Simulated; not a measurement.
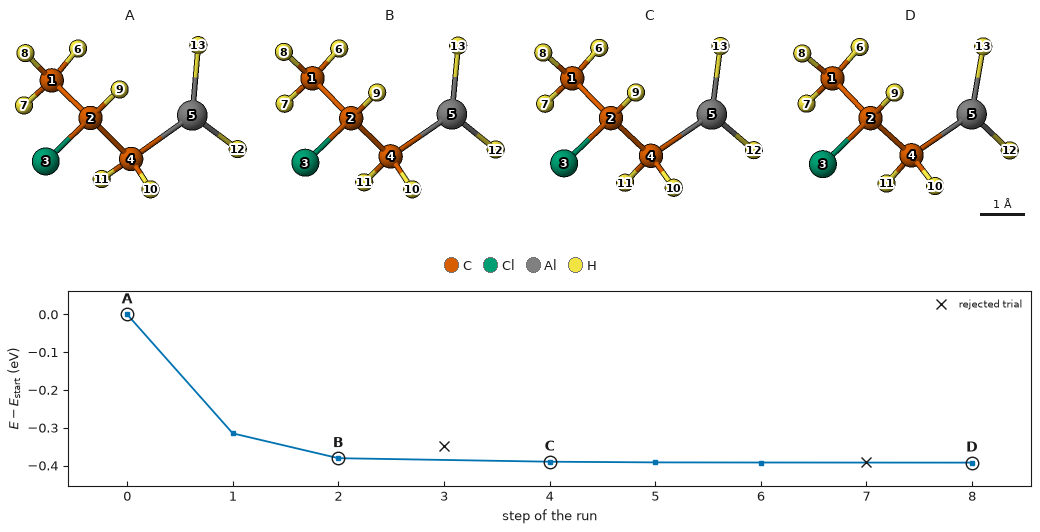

Frames of a relaxation of C3H8AlCl (coarse preliminary run), marked on the history of the run. The picture is a ball-and-stick view, seen at a tilt.

The start comes from a force field.

All numbers below come from an electronic-structure code, RKS PBE-D4/def2-SVP.

Input file:
```yaml
crystal:
  periodic: [false, false, false]
  atoms:
    - {symbol: C, position_ang: [-1.418900, -0.665800, 0.286700]}
    - {symbol: C, position_ang: [0.028500, -0.886000, 0.433900]}
    - {symbol: Cl, position_ang: [0.305900, -2.630000, 0.227000]}
    - {symbol: C, position_ang: [0.942500, -0.095500, -0.595600]}
    - {symbol: Al, position_ang: [0.956300, 1.861500, -0.249900]}
    - {symbol: H, position_ang: [-1.700200, 0.464800, 0.455200]}
    - {symbol: H, position_ang: [-1.778000, -0.894500, -0.743200]}
    - {symbol: H, position_ang: [-1.997100, -1.208100, 1.006600]}
    - {symbol: H, position_ang: [0.349900, -0.582400, 1.504900]}
    - {symbol: H, position_ang: [1.921000, -0.464600, -0.537100]}
    - {symbol: H, position_ang: [0.464800, -0.270800, -1.596700]}
    - {symbol: H, position_ang: [1.826700, 2.825700, -1.174800]}
    - {symbol: H, position_ang: [0.119000, 2.511000, 0.997900]}
basis:
  gaussian: {orbitals: def2-SVP}
hamiltonian: {xc: pbe, dispersion: d4}
relax: {f_tol: 0.03, max_steps: 200}
```

Command:
```bash
dft run in.yaml --threads 4 --pin off --events-out ev --progress --plain --max-ram 10444MiB
```

Describe the path.

Answer. Over 6 accepted moves (8 points after the start) the energy falls by 0.392 eV. Largest force component: 3.6 eV/Å at the start, 0.005 eV/Å at the end. The line search rejected the trial steps at points 3, 7 of the run, counted from 0. The forces were under the threshold at step 5 (counted from 0), but the run went on from there. The largest move after the best rigid fit is that of H12, 0.25 Å. Largest moves by element: H 0.25 Å, C 0.09 Å, Cl 0.09 Å, Al 0.05 Å. Some distances before and after: C2–Cl3 1.778 → 1.848 Å, C2–C4 1.588 → 1.518 Å, C4–H10 1.047 → 1.115 Å, C1–H6 1.177 → 1.112 Å. Bond angles that change, for instance: H10–C4–H11 113.1° → 104.6°, Cl3–C2–H9 108.7° → 103.2°, C2–C4–H11 104.8° → 110.1°. Cost: 8 s on 4 threads of INTEL XEON PLATINUM 8581C @ 2.30GHz, with other jobs on the host. From step 0 to 2: H11 moves most (0.11 Å), energy −0.380 eV. From step 2 to 4: H12 moves most (0.07 Å), energy −0.009 eV. From step 4 to 8: H12 moves most (0.12 Å), energy −0.002 eV.

```
step  E − E(0), eV  largest force component, eV/Å      note
   0        0.0000                         3.6331          
   1       -0.3147                         1.2333          
   2       -0.3803                         0.3119          
   3       -0.3475                         0.5297  rejected
   4       -0.3896                         0.0467          
   5       -0.3914                         0.0174          
   6       -0.3918                         0.0356          
   7       -0.3911                         0.0648  rejected
   8       -0.3921                         0.0050
```

Hardware used: 4 threads of Intel Xeon Platinum 8581C. The machine was shared with other jobs. The program was a development build.
